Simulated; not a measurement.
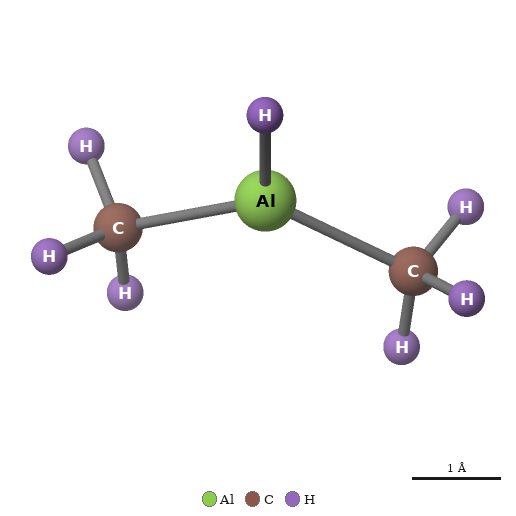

A ball-and-stick model of a molecule. Every bond is drawn as one stick, whatever its order.

What does the picture show?

The molecule is C₂H₇Al. Coordination: 1 Al trigonal planar; 2 C tetrahedral.

More results for the same structure follow; atom numbers are the same in all pictures, views and colours differ. The geometry was computed by an optimisation with PBE0-D4/def2-TZVP.

### Dipole moment

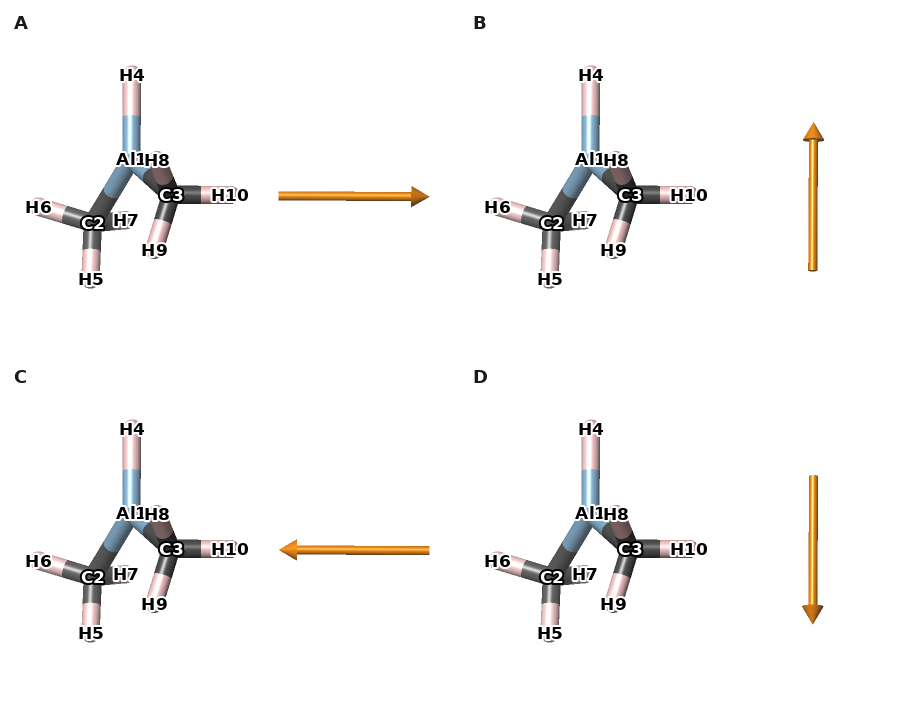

The same molecule four times, each with an arrow. Level of theory: RKS PBE0-D4/def2-TZVP.

**Which arrow points along the dipole moment, from the negative to the positive end?**

D. The dipole moment is 0.67 D; it points from the side of H4 to the side of H5, H9 (the outermost atoms at the two ends).

### Vibrations

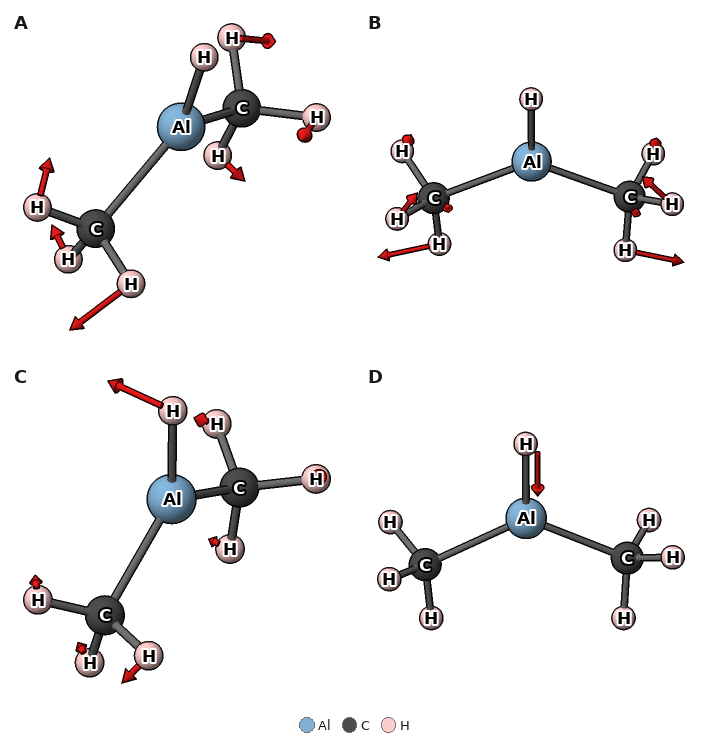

4 normal modes of one molecule or complex, as arrows. Harmonic vibrations computed with RKS PBE0-D4/def2-TZVP at a stationary point of the same level.

**Match the panels to the wavenumbers 372 cm⁻¹, 537 cm⁻¹, 739 cm⁻¹, 1889 cm⁻¹.**

A: 537 cm⁻¹, Al–C–H bending
B: 739 cm⁻¹, Al–C–H bending
C: 372 cm⁻¹
D: 1889 cm⁻¹, Al–H stretching

### Electronic properties

Method: RKS B3LYP-D4/def2-TZVPP.

**What is the dispersion correction?**

−20.9 kJ/mol.

Wall-clock times with 10 atoms in the input: B3LYP-D4/def2-TZVPP, 1.1 s; PBE0-D4/def2-TZVP relaxation, 26 s; PBE0-D4/def2-TZVP vibrational analysis, 48 s. They ran on 4 threads of Arm Neoverse V1. Launch command: `dft run in.yaml --threads 4 --pin off --events-out ev --progress --plain --max-ram 9574MiB`. This isn't a like-for-like benchmark. The hosts were shared, so the times are rough. The program was a development build.
